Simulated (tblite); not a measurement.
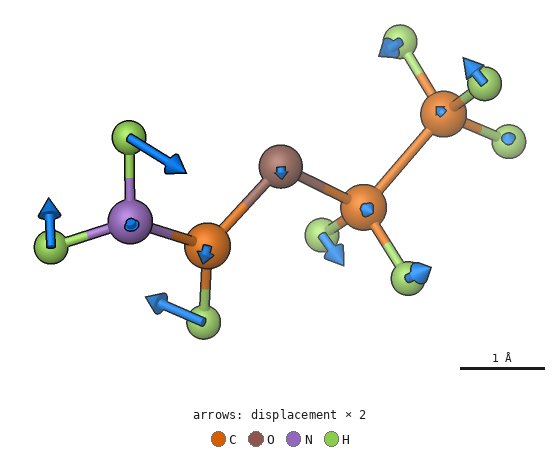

This is a relaxation of C₃H₈NO (multiplicity 2). The starting structure is drawn; blue arrows show the displacements, 2 times their true length. The two geometries are superimposed by the best rigid fit.

The picture is a ball-and-stick view, seen at a tilt.

Computed with GFN2-xTB geometry optimisation, gas phase (tblite). 

What happened in the run?

The energy falls by 16.8 kJ/mol in 72 geometry steps. The largest move after the best rigid fit is that of an H atom, 0.46 Å. By element the largest moves are H 0.46 Å, C 0.12 Å, N 0.09 Å, O 0.08 Å. Near-neighbour distances that change, for instance: C–N 1.437 → 1.390 Å, C–O 1.347 → 1.386 Å, C–O 1.432 → 1.409 Å, C–C 1.503 → 1.520 Å. Bond angles that change, for instance: N–C–H 123.2° → 118.1°, O–C–N 119.1° → 115.3°, H–N–H 108.5° → 111.3°. Cost: 0.38 s on 1 thread of Arm Neoverse N1, with other jobs on the host.
